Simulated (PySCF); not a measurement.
# PdBr₄ (-2): ligand-field states

What do calculations give for the ligand-field states of PdBr₄ (-2)?

Programs: PySCF 2.14.0, with routines of our own; each step states its level. All values are computed. Atoms count from 0.

## 1. The starting structure

5 atoms, charge -2, states of the metal's open shell are computed; geometry from: model geometry, bond lengths from ionic radii.

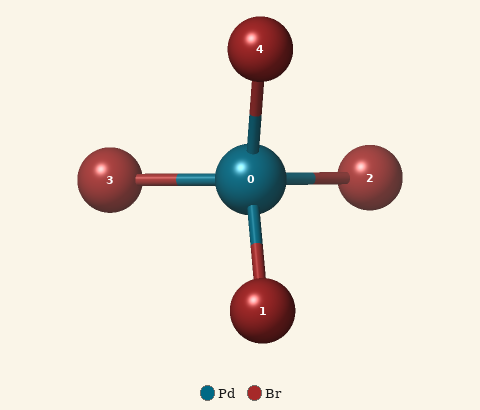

The starting geometry (palladium blue, bromine red); sticks join atoms by distance alone.

## 2. Ligand-field states: state-averaged CASSCF in water

What the job is given:

```
{"job": {"kind": "lf", "basis": {"metal": "x2c-TZVPall", "ligand": "x2c-SVPall"}, "nevpt": true, "solvent": "water"}, "charge": -2, "metal": "Pd", "open_shell": "d8"}
Pd     0.000000     0.000000     0.000000
Br     1.501111     1.501111     1.501111
Br    -1.501111    -1.501111     1.501111
Br    -1.501111     1.501111    -1.501111
Br     1.501111    -1.501111    -1.501111
```

Method: state-averaged CASSCF of the metal d shell, SC-NEVPT2 on the averaged canonical orbitals, state-interaction spin-orbit coupling.

The run is started by

```
> OMP_NUM_THREADS=1 python lf_run.py task.json out
```

The driver reads the jobs from task.json and runs them one after another.

The program printed:

```text
basis functions 191, electrons 188, active (8e, 5o)
stage 1: DIIS on the effective Fock matrix, level shift 0.30
cycle   1  E = -15457.0853965483  dE = -1.546e+04  max|g| = 1.419e+00
cycle   2  E = -15458.2985856282  dE = -1.213e+00  max|g| = 1.227e+00
cycle   3  E = -15458.9674765999  dE = -6.689e-01  max|g| = 6.185e-01
cycle   4  E = -15459.2057551065  dE = -2.383e-01  max|g| = 4.351e-02
cycle   5  E = -15459.2190479773  dE = -1.329e-02  max|g| = 2.347e-02
cycle   6  E = -15459.2244452400  dE = -5.397e-03  max|g| = 3.482e-02
cycle   7  E = -15459.2260021114  dE = -1.557e-03  max|g| = 1.654e-02
cycle   8  E = -15459.2266340405  dE = -6.319e-04  max|g| = 9.242e-03
cycle   9  E = -15459.2268518623  dE = -2.178e-04  max|g| = 7.224e-03
cycle  10  E = -15459.2268717690  dE = -1.991e-05  max|g| = 4.125e-03
cycle  11  E = -15459.2268834028  dE = -1.163e-05  max|g| = 2.238e-03
cycle  12  E = -15459.2268744789  dE =  8.924e-06  max|g| = 1.468e-03
cycle  13  E = -15459.2268638668  dE =  1.061e-05  max|g| = 1.782e-03
cycle  14  E = -15459.2268335004  dE =  3.037e-05  max|g| = 3.129e-03
cycle  15  E = -15459.2267008718  dE =  1.326e-04  max|g| = 5.611e-03
cycle  16  E = -15459.2262027210  dE =  4.982e-04  max|g| = 1.109e-02
cycle  17  E = -15459.2243163228  dE =  1.886e-03  max|g| = 2.186e-02
cycle  18  E = -15459.2164205386  dE =  7.896e-03  max|g| = 4.486e-02
stage 2: quasi-Newton rotations from the point of smallest gradient
cycle  20  E = -15459.2268875307  dE = -1.305e-05  max|g| = 9.408e-04
cycle  21  E = -15459.2268890472  dE = -1.516e-06  max|g| = 1.001e-03
cycle  22  E = -15459.2268896692  dE = -6.220e-07  max|g| = 7.296e-05
cycle  23  E = -15459.2268896787  dE = -9.497e-09  max|g| = 2.586e-05
cycle  24  E = -15459.2268896801  dE = -1.393e-09  max|g| = 4.299e-06
converged average energy = -15459.2268896801

 mult deg   label        CASSCF/cm-1   NEVPT2/cm-1
   3   3   3T1                 0.0           0.0
   3   3   3T2              3546.5        5946.8
   1   2   1E              11155.7        9381.9
   1   3   1T2             11288.3        9840.6
   3   1   3A2              7740.1       12572.8
   3   3   3T1             14792.2       14511.0
   1   3   1T2             17886.1       17542.0
   1   1   1A1             19551.7       18574.0
   1   3   1T1             19456.7       19597.3
   1   2   1E              22223.8       24668.7
   1   1   1A1             44080.1       39632.2

spin-orbit levels / cm-1
      0.00  x1  3T1 1.00
    663.51  x3  3T1 0.96 3T2 0.03
   1726.06  x2  3T1 0.87 3T2 0.12
   2311.04  x3  3T1 0.94 3T2 0.04
   7194.16  x3  3T2 0.79 1T2 0.13 3A2 0.04
   7723.91  x3  3T2 0.96 3T1 0.03
   7940.98  x2  3T2 0.82 3T1 0.09 1E 0.08
   8337.50  x1  3T2 1.00
  10933.36  x2  1E 0.78 3T1 0.13 3T2 0.05
  11478.61  x3  1T2 0.69 3A2 0.13 3T1 0.09
  14973.53  x3  3A2 0.76 3T2 0.09 3T1 0.07
  16267.92  x3  3T1 0.81 1T2 0.13 1T2 0.03
  16351.50  x2  3T1 0.86 1E 0.13
  16960.83  x3  3T1 1.00
  17086.51  x1  3T1 0.96
  19777.33  x3  1T2 0.93 3A2 0.05
  20565.94  x1  1A1 0.97
  21514.73  x3  1T1 1.00
  26755.05  x2  1E 0.98
  41872.61  x1  1A1 0.98
```

It took 35 s on 1 thread of Intel Xeon Platinum 8488C, shared host; peak memory 0.61 GiB.

Key values:

| quantity | value |
| --- | --- |
| spin-orbit constant ζ | 1286 cm⁻¹ |

Powder susceptibility:

| T (K) | χT (cm³ K/mol) | μ(eff) |
| --- | --- | --- |
| 2 | 0.012 | 0.31 |
| 5 | 0.031 | 0.49 |
| 10 | 0.061 | 0.70 |
| 20 | 0.122 | 0.99 |
| 30 | 0.184 | 1.21 |
| 50 | 0.306 | 1.56 |
| 75 | 0.459 | 1.92 |
| 100 | 0.612 | 2.21 |
| 150 | 0.914 | 2.70 |
| 200 | 1.194 | 3.09 |
| 250 | 1.436 | 3.39 |
| 300 | 1.631 | 3.61 |

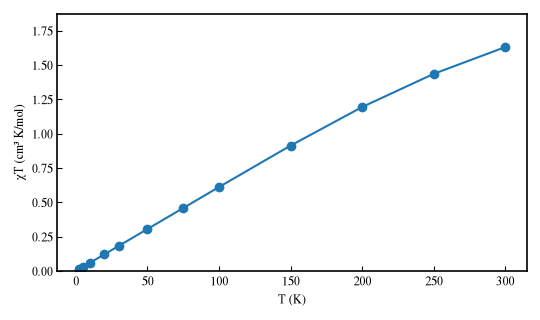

χT against temperature.

## 3. Ligand-field states: state-averaged CASSCF (angle to the S4 axis at 45°) in water

What the job is given:

```
{"job": {"kind": "lf", "basis": {"metal": "x2c-TZVPall", "ligand": "x2c-SVPall"}, "nevpt": true, "solvent": "water", "reuse": true}, "charge": -2, "metal": "Pd", "open_shell": "d8"}
Pd     0.000000     0.000000     0.000000
Br     1.300000     1.300000     1.838478
Br    -1.300000    -1.300000     1.838478
Br    -1.300000     1.300000    -1.838478
Br     1.300000    -1.300000    -1.838478
```

Level: state-averaged CASSCF of the metal d shell, SC-NEVPT2 on the averaged canonical orbitals, state-interaction spin-orbit coupling.

The program printed:

```text
basis functions 191, electrons 188, active (8e, 5o)
start from the orbitals of the previous structure
stage 1: DIIS on the effective Fock matrix, level shift 0.30
cycle   1  E = -15457.6429457676  dE = -1.546e+04  max|g| = 7.258e+00
cycle   2  E = -15459.0594697907  dE = -1.417e+00  max|g| = 3.735e-01
cycle   3  E = -15459.1814277128  dE = -1.220e-01  max|g| = 1.337e-01
cycle   4  E = -15459.2030270430  dE = -2.160e-02  max|g| = 4.596e-02
cycle   5  E = -15459.2115282450  dE = -8.501e-03  max|g| = 3.116e-02
cycle   6  E = -15459.2080166284  dE =  3.512e-03  max|g| = 2.909e-02
cycle   7  E = -15459.1956542706  dE =  1.236e-02  max|g| = 4.904e-02
cycle   8  E = -15459.1465125226  dE =  4.914e-02  max|g| = 1.011e-01
cycle   9  E = -15459.0910547640  dE =  5.546e-02  max|g| = 1.609e-01
cycle  10  E = -15458.9343413537  dE =  1.567e-01  max|g| = 2.780e-01
cycle  11  E = -15458.7143237410  dE =  2.200e-01  max|g| = 4.690e-01
cycle  12  E = -15458.5372119133  dE =  1.771e-01  max|g| = 6.045e-01
cycle  13  E = -15458.5201391295  dE =  1.707e-02  max|g| = 6.062e-01
cycle  14  E = -15458.5808440677  dE = -6.070e-02  max|g| = 5.451e-01
cycle  15  E = -15458.6664821731  dE = -8.564e-02  max|g| = 4.586e-01
stage 2: quasi-Newton rotations from the point of smallest gradient
cycle  17  E = -15459.2132472922  dE = -5.231e-03  max|g| = 4.696e-02
cycle  18  E = -15459.2152373508  dE = -1.990e-03  max|g| = 1.495e-02
cycle  19  E = -15459.2154161975  dE = -1.788e-04  max|g| = 2.150e-03
cycle  20  E = -15459.2154263215  dE = -1.012e-05  max|g| = 5.700e-04
cycle  21  E = -15459.2154272570  dE = -9.355e-07  max|g| = 1.641e-04
cycle  22  E = -15459.2154273178  dE = -6.078e-08  max|g| = 5.681e-05
cycle  23  E = -15459.2154273245  dE = -6.667e-09  max|g| = 1.533e-05
cycle  24  E = -15459.2154273250  dE = -4.929e-10  max|g| = 3.908e-06
converged average energy = -15459.2154273250

 mult deg   label        CASSCF/cm-1   NEVPT2/cm-1
   3   1   3A2                 0.0           0.0
   3   2   3E               2602.5        4788.2
   3   2   3E               4290.5        7660.4
   1   1   1B1             10569.3        8732.2
   1   1   1B2             11293.8        9471.9
   3   1   3B2              7358.4       12498.8
   1   1   1A1             14196.2       13846.4
   1   2   1E              13432.0       14319.7
   3   1   3B1              9446.9       15915.9
   3   2   3E              15322.7       16018.0
   1   2   1E              18971.1       19577.3
   1   2   1E              19736.1       20699.1
   3   1   3A2             19433.8       22074.2
   1   1   1A1             21033.0       23602.3
   1   1   1B2             21694.8       24455.3
   1   1   1A2             24847.2       27930.1
   1   1   1B1             24186.5       28406.4
   1   1   1A1             25198.2       28578.8
   1   1   1A1             46207.7       43533.5

spin-orbit levels / cm-1
      0.00  x1  3A2 0.92 3E 0.06
    256.89  x2  3A2 0.94 3E 0.04
   4279.38  x1  3E 0.87 3E 0.13
   4368.83  x1  3E 0.80 3E 0.17
   4856.82  x1  3E 0.80 1B1 0.08 3E 0.08
   5346.79  x2  3E 0.93 3A2 0.03
   5475.58  x1  3E 0.81 3E 0.18
   7746.99  x1  3E 0.47 1B2 0.38 3E 0.13
   8131.96  x2  3E 0.93
   8307.91  x1  3E 0.87 3E 0.13
   8527.45  x1  3E 0.79 3E 0.13 3A2 0.05
   8633.83  x1  3E 0.53 1B1 0.43
  10025.61  x1  1B1 0.41 3E 0.38 3E 0.13
  11101.22  x1  1B2 0.55 3E 0.30 3E 0.05
  12527.05  x2  3B2 0.78 1E 0.13 3B1 0.04
  13594.81  x1  3B2 0.91 3E 0.07
  13924.18  x1  1A1 0.78 3E 0.16 3A2 0.03
  14246.17  x2  1E 0.54 3B1 0.21 3E 0.16
  16309.78  x1  3E 0.93 1B2 0.06
  16366.55  x1  3E 0.93 1B1 0.06
  16861.10  x2  3E 0.59 3B1 0.33 3B2 0.04
  16907.95  x1  3B1 0.90 3E 0.06
  17375.82  x1  3E 1.00
  17725.94  x1  3E 0.82 1A1 0.17
  18175.01  x2  3B1 0.35 1E 0.26 3E 0.22
  20484.00  x2  1E 0.95 3B1 0.03
  21554.19  x2  1E 0.95
  22308.47  x1  3A2 0.76 1A1 0.20
  22979.85  x2  3A2 0.96
  24980.40  x1  1A1 0.79 3A2 0.20
```

Run time: 32 s. Hardware: 1 thread of Intel Xeon Platinum 8488C, shared host; peak memory 0.63 GiB.

From this job:

| quantity | value |
| --- | --- |
| spin-orbit constant ζ | 1289 cm⁻¹ |

Powder susceptibility:

| T (K) | χT (cm³ K/mol) | μ(eff) |
| --- | --- | --- |
| 2 | 0.021 | 0.41 |
| 20 | 0.209 | 1.29 |
| 100 | 0.996 | 2.82 |
| 300 | 1.612 | 3.59 |

## 4. Ligand-field states: state-averaged CASSCF (angle to the S4 axis at 50°) in water

What the job is given:

```
{"job": {"kind": "lf", "basis": {"metal": "x2c-TZVPall", "ligand": "x2c-SVPall"}, "nevpt": true, "solvent": "water", "reuse": true}, "charge": -2, "metal": "Pd", "open_shell": "d8"}
Pd     0.000000     0.000000     0.000000
Br     1.408356     1.408356     1.671248
Br    -1.408356    -1.408356     1.671248
Br    -1.408356     1.408356    -1.671248
Br     1.408356    -1.408356    -1.671248
```

With the program's defaults for keys left out, this is: state-averaged CASSCF of the metal d shell, SC-NEVPT2 on the averaged canonical orbitals, state-interaction spin-orbit coupling.

The program printed:

```text
basis functions 191, electrons 188, active (8e, 5o)
start from the orbitals of the previous structure
stage 1: DIIS on the effective Fock matrix, level shift 0.30
cycle   1  E = -15458.7391106877  dE = -1.546e+04  max|g| = 3.994e+00
cycle   2  E = -15459.1769175448  dE = -4.378e-01  max|g| = 2.338e-01
cycle   3  E = -15459.2143742801  dE = -3.746e-02  max|g| = 8.290e-02
cycle   4  E = -15459.2217662793  dE = -7.392e-03  max|g| = 2.903e-02
cycle   5  E = -15459.2217258565  dE =  4.042e-05  max|g| = 2.511e-02
cycle   6  E = -15459.2209826926  dE =  7.432e-04  max|g| = 3.195e-02
cycle   7  E = -15459.2225778232  dE = -1.595e-03  max|g| = 2.384e-02
cycle   8  E = -15459.2235439785  dE = -9.662e-04  max|g| = 1.520e-02
cycle   9  E = -15459.2242337046  dE = -6.897e-04  max|g| = 9.706e-03
cycle  10  E = -15459.2242722220  dE = -3.852e-05  max|g| = 1.000e-02
cycle  11  E = -15459.2241300280  dE =  1.422e-04  max|g| = 9.967e-03
cycle  12  E = -15459.2236403869  dE =  4.896e-04  max|g| = 1.167e-02
cycle  13  E = -15459.2214485492  dE =  2.192e-03  max|g| = 2.364e-02
cycle  14  E = -15459.2131261871  dE =  8.322e-03  max|g| = 4.697e-02
cycle  15  E = -15459.1830553149  dE =  3.007e-02  max|g| = 8.616e-02
stage 2: quasi-Newton rotations from the point of smallest gradient
cycle  17  E = -15459.2245406187  dE = -3.069e-04  max|g| = 2.347e-03
cycle  18  E = -15459.2245686229  dE = -2.800e-05  max|g| = 2.305e-03
cycle  19  E = -15459.2245720960  dE = -3.473e-06  max|g| = 1.086e-03
cycle  20  E = -15459.2245730380  dE = -9.420e-07  max|g| = 1.521e-04
cycle  21  E = -15459.2245730801  dE = -4.215e-08  max|g| = 6.088e-05
cycle  22  E = -15459.2245730876  dE = -7.421e-09  max|g| = 7.118e-06
converged average energy = -15459.2245730876

 mult deg   label        CASSCF/cm-1   NEVPT2/cm-1
   3   1   3A2                 0.0           0.0
   3   2   3E               1395.6        2462.3
   3   2   3E               3932.8        6785.7
   1   1   1B1             10830.0        9003.1
   3   1   3B2              5587.7        9285.2
   1   1   1B2             11369.9        9688.5
   1   2   1E              12513.2       12251.6
   1   1   1A1             13061.6       12359.9
   3   1   3B1              8662.4       14243.5
   3   2   3E              15068.1       15209.7
   3   1   3A2             17180.5       18306.6
   1   2   1E              18478.8       18489.9
   1   2   1E              19527.7       20065.8
   1   1   1A1             20465.8       20921.3
   1   1   1B2             19787.0       20963.4
   1   1   1A2             22265.5       23826.2
   1   1   1A1             23422.3       26220.3
   1   1   1B1             23252.4       26525.1
   1   1   1A1             45118.1       41453.7

spin-orbit levels / cm-1
      0.00  x1  3A2 0.82 3E 0.15
    342.70  x2  3A2 0.88 3E 0.09
   2183.66  x1  3E 0.94 3E 0.06
   2431.95  x1  3E 0.77 3E 0.11 3A2 0.10
   3107.10  x1  3E 0.85 3E 0.06 3B2 0.06
   3325.82  x2  3E 0.87 3A2 0.08
   3709.14  x1  3E 0.90 3E 0.09
   7105.19  x1  3E 0.69 1B2 0.22 3E 0.06
   7433.15  x2  3E 0.90 1E 0.04
   7668.05  x1  3E 0.94 3E 0.06
   7919.88  x1  3E 0.84 3E 0.06 3A2 0.06
   8151.60  x1  3E 0.81 1B1 0.14 3E 0.03
   9528.42  x1  1B1 0.55 3B2 0.27 3E 0.12
   9766.85  x2  3B2 0.84 1E 0.07
  10935.95  x1  3B2 0.67 1B1 0.19 3E 0.10
  10949.06  x1  1B2 0.67 3E 0.15 3B1 0.07
  12677.11  x2  1E 0.64 3B1 0.18 3E 0.09
  12701.59  x1  1A1 0.79 3E 0.11 3A2 0.06
  15542.36  x1  3B1 0.84 3E 0.07 3E 0.06
  15762.18  x2  3B1 0.60 3E 0.26 3B2 0.06
  15863.22  x1  3E 0.85 1B2 0.09
  15934.36  x1  3E 0.90 1B1 0.08
  16737.51  x2  3E 0.62 1E 0.19 3B1 0.12
  16767.03  x1  3E 1.00
  16936.29  x1  3E 0.86 1A1 0.13
  19221.05  x1  3A2 0.85 1A1 0.08 1A1 0.04
  19387.15  x2  3A2 0.77 1E 0.18
  19819.61  x2  1E 0.75 3A2 0.18 3B1 0.05
  21099.53  x2  1E 0.98
  22171.88  x1  1A1 0.91 3A2 0.08
```

Wall time 30 s (1 thread of Intel Xeon Platinum 8488C, shared host); peak memory 0.61 GiB.

In short:

| quantity | value |
| --- | --- |
| spin-orbit constant ζ | 1287 cm⁻¹ |

Powder susceptibility:

| T (K) | χT (cm³ K/mol) | μ(eff) |
| --- | --- | --- |
| 2 | 0.018 | 0.38 |
| 20 | 0.180 | 1.20 |
| 100 | 0.887 | 2.66 |
| 300 | 1.727 | 3.72 |

## 5. Ligand-field states: state-averaged CASSCF (angle to the S4 axis at 60°) in water

What the job is given:

```
{"job": {"kind": "lf", "basis": {"metal": "x2c-TZVPall", "ligand": "x2c-SVPall"}, "nevpt": true, "solvent": "water", "reuse": true}, "charge": -2, "metal": "Pd", "open_shell": "d8"}
Pd     0.000000     0.000000     0.000000
Br     1.592168     1.592168     1.300000
Br    -1.592168    -1.592168     1.300000
Br    -1.592168     1.592168    -1.300000
Br     1.592168    -1.592168    -1.300000
```

With the program's defaults for keys left out, this is: state-averaged CASSCF of the metal d shell, SC-NEVPT2 on the averaged canonical orbitals, state-interaction spin-orbit coupling.

The program printed:

```text
basis functions 191, electrons 188, active (8e, 5o)
start from the orbitals of the previous structure
stage 1: DIIS on the effective Fock matrix, level shift 0.30
cycle   1  E = -15457.7245731931  dE = -1.546e+04  max|g| = 6.576e+00
cycle   2  E = -15459.0632685842  dE = -1.339e+00  max|g| = 3.291e-01
cycle   3  E = -15459.1883532792  dE = -1.251e-01  max|g| = 1.224e-01
cycle   4  E = -15459.2129325435  dE = -2.458e-02  max|g| = 6.584e-02
cycle   5  E = -15459.2199369221  dE = -7.004e-03  max|g| = 3.435e-02
cycle   6  E = -15459.2137198979  dE =  6.217e-03  max|g| = 4.521e-02
cycle   7  E = -15459.2115387346  dE =  2.181e-03  max|g| = 5.035e-02
cycle   8  E = -15459.2165847729  dE = -5.046e-03  max|g| = 3.018e-02
cycle   9  E = -15459.2219534278  dE = -5.369e-03  max|g| = 2.177e-02
cycle  10  E = -15459.2232769696  dE = -1.324e-03  max|g| = 2.053e-02
cycle  11  E = -15459.2238486449  dE = -5.717e-04  max|g| = 1.631e-02
cycle  12  E = -15459.2242272337  dE = -3.786e-04  max|g| = 8.921e-03
cycle  13  E = -15459.2244477002  dE = -2.205e-04  max|g| = 8.228e-03
cycle  14  E = -15459.2243335905  dE =  1.141e-04  max|g| = 1.025e-02
cycle  15  E = -15459.2240878931  dE =  2.457e-04  max|g| = 1.218e-02
stage 2: quasi-Newton rotations from the point of smallest gradient
cycle  17  E = -15459.2248401839  dE = -3.925e-04  max|g| = 2.513e-03
cycle  18  E = -15459.2248792350  dE = -3.905e-05  max|g| = 1.619e-03
cycle  19  E = -15459.2248802889  dE = -1.054e-06  max|g| = 1.247e-03
cycle  20  E = -15459.2248812885  dE = -9.995e-07  max|g| = 7.235e-05
cycle  21  E = -15459.2248813037  dE = -1.528e-08  max|g| = 1.969e-05
cycle  22  E = -15459.2248813059  dE = -2.186e-09  max|g| = 4.468e-06
converged average energy = -15459.2248813059

 mult deg   label        CASSCF/cm-1   NEVPT2/cm-1
   3   2   3E                  0.0           0.0
   3   1   3A2              1681.1        2814.8
   3   1   3B2              2670.0        4848.5
   1   1   1A1              9726.5        7007.7
   3   2   3E               4865.1        7994.0
   1   2   1E              11350.9        9737.2
   1   1   1B2             12314.7       12229.7
   1   1   1B1             13366.7       12943.4
   3   1   3A2             13860.7       13279.2
   3   1   3B1              8311.1       13567.4
   3   2   3E              16237.7       16775.1
   1   1   1B2             17981.5       17288.4
   1   1   1A2             17839.9       17579.2
   1   2   1E              19031.1       19562.1
   1   1   1A1             20243.9       20329.4
   1   2   1E              21198.1       22171.3
   1   1   1B1             22771.9       25499.6
   1   1   1A1             23158.5       25862.5
   1   1   1A1             44786.7       40800.1

spin-orbit levels / cm-1
      0.00  x1  3E 0.93 3A2 0.06
    286.11  x1  3E 0.98
    807.43  x2  3E 0.88 3A2 0.07 3B2 0.05
   1336.63  x1  3E 0.85 3B2 0.12
   1965.18  x1  3E 0.96
   3516.41  x1  3A2 0.81 3E 0.10 1A1 0.06
   4067.92  x2  3A2 0.87 3E 0.06 3E 0.05
   6064.89  x2  3B2 0.86 1E 0.07 3E 0.05
   6769.07  x1  3B2 0.87 3E 0.11
   7959.58  x1  1A1 0.73 3E 0.21 3A2 0.04
   8786.39  x1  3E 0.83 1B2 0.07 3B1 0.07
   8861.61  x2  3E 0.74 1E 0.17 3A2 0.03
   9303.37  x1  3E 0.98
   9777.34  x1  3E 0.96
  10195.98  x1  3E 0.68 1A1 0.14 3A2 0.12
  11296.70  x2  1E 0.60 3E 0.14 3B1 0.10
  12922.56  x1  1B2 0.66 3B1 0.24 3E 0.07
  13596.42  x1  1B1 0.77 3E 0.21
  14787.25  x1  3A2 0.91 1A1 0.06
  14917.15  x2  3A2 0.80 3B1 0.13 1E 0.05
  15534.97  x2  3B1 0.70 1E 0.08 3A2 0.07
  16007.48  x1  3B1 0.63 3E 0.12 1B2 0.11
  18291.34  x1  3E 0.81 1B2 0.14
  18361.16  x2  3E 0.95
  18492.75  x1  3E 0.91 1A1 0.04
  18533.91  x1  3E 0.78 1B1 0.20
  18782.30  x1  3E 0.98
  18978.74  x1  1B2 0.94 3B1 0.05
  19101.42  x1  1A2 0.97
  21386.01  x2  1E 0.94 3B1 0.04
```

Run time: 30 s. Hardware: 1 thread of Intel Xeon Platinum 8488C, shared host; peak memory 0.63 GiB.

From this job:

| quantity | value |
| --- | --- |
| spin-orbit constant ζ | 1287 cm⁻¹ |

Powder susceptibility:

| T (K) | χT (cm³ K/mol) | μ(eff) |
| --- | --- | --- |
| 2 | 0.018 | 0.38 |
| 20 | 0.181 | 1.20 |
| 100 | 0.882 | 2.66 |
| 300 | 1.780 | 3.77 |

(Part 1 of 2 ends here.)
